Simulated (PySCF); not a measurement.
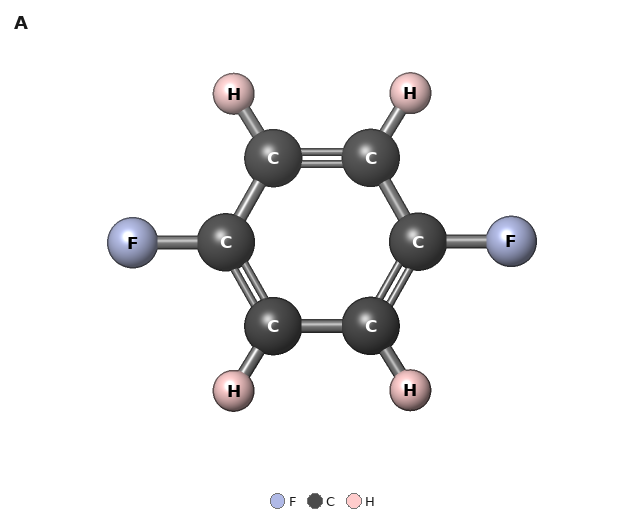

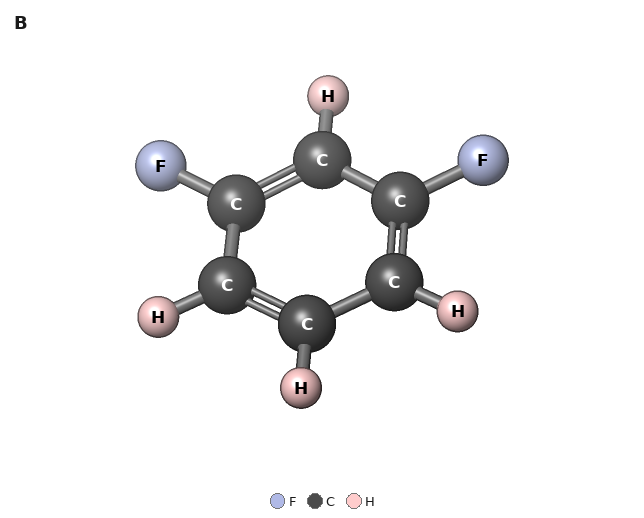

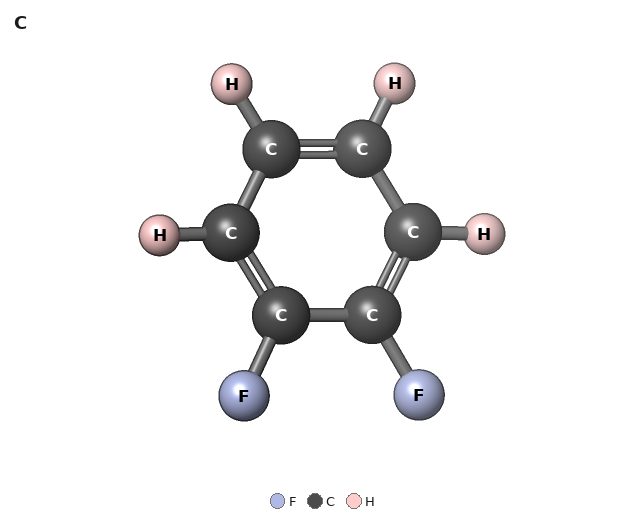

3 stationary structures of one formula. Geometries: PBE0-D3(BJ)/def2-SVP. Electronic energies: PBE0-D3(BJ)/def2-SVP (PySCF 2.14.0), without zero-point energy. No frequency run is at hand to confirm each as a minimum.

**Rank them by energy, lowest first.**

B is lowest; A lies 3.2 kJ/mol above it, C lies 16.9 kJ/mol above it. A is `Fc1ccc(F)cc1`, B is `Fc1cccc(F)c1`, C is `Fc1ccccc1F`.

Time and hardware: 3 timed runs behind this (PBE0-D3(BJ)/def2-SVP geometry optimisation; inputs of 12 atoms) took 35 to 36 s of wall time each, on one thread (processor not recorded).
